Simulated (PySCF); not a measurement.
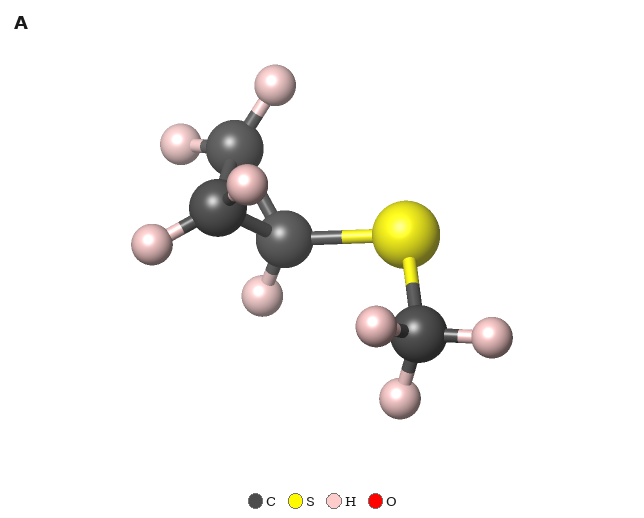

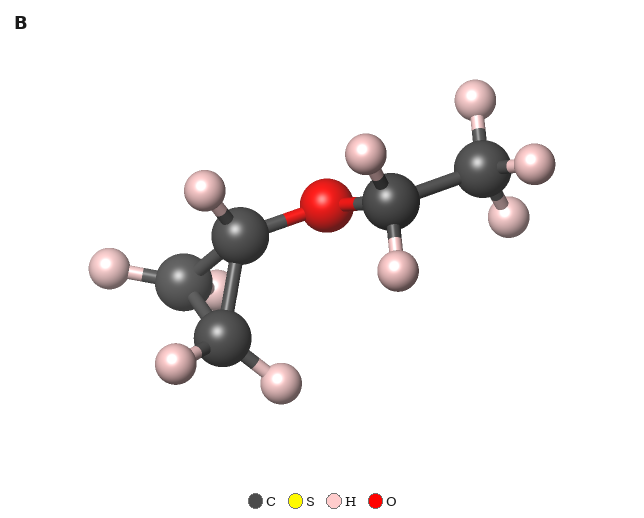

Two related species, optimised with PBE0-D3(BJ)/def2-SVP; properties computed with PySCF 2.14.0. Both: charge 0, singlet.

> What are A and B?

A is C4H8S (CSC1CC1), B is C5H10O (CCOC1CC1).

Compare them. With ωB97X-D/pcSseg-2: dipole moment (D), HOMO–LUMO gap (eV), HOMO energy (Kohn–Sham orbital) (eV). With CAM-B3LYP/def2-SVPD: lowest vertical singlet excitation (eV), mean static polarisability (bohr³).

| quantity | A | B |
| --- | --- | --- |
| dipole moment (D) | 1.65 | 1.12 |
| HOMO–LUMO gap (eV) | 10.40 | 11.51 |
| HOMO energy (Kohn–Sham orbital) (eV) | −8.17 | −9.06 |
| lowest vertical singlet excitation (eV) | 5.53 | 7.19 |
| mean static polarisability (bohr³) | 68.3 | 64.8 |

Each is one conformer, and no frequency run is at hand to confirm it as a minimum.

Time and hardware: 6 timed runs behind this (inputs of 13 to 16 atoms) needed 24 s to 1.7 min of wall time each (median 51 s), on one thread of Arm Neoverse V1. The hosts were shared, so the times are rough.
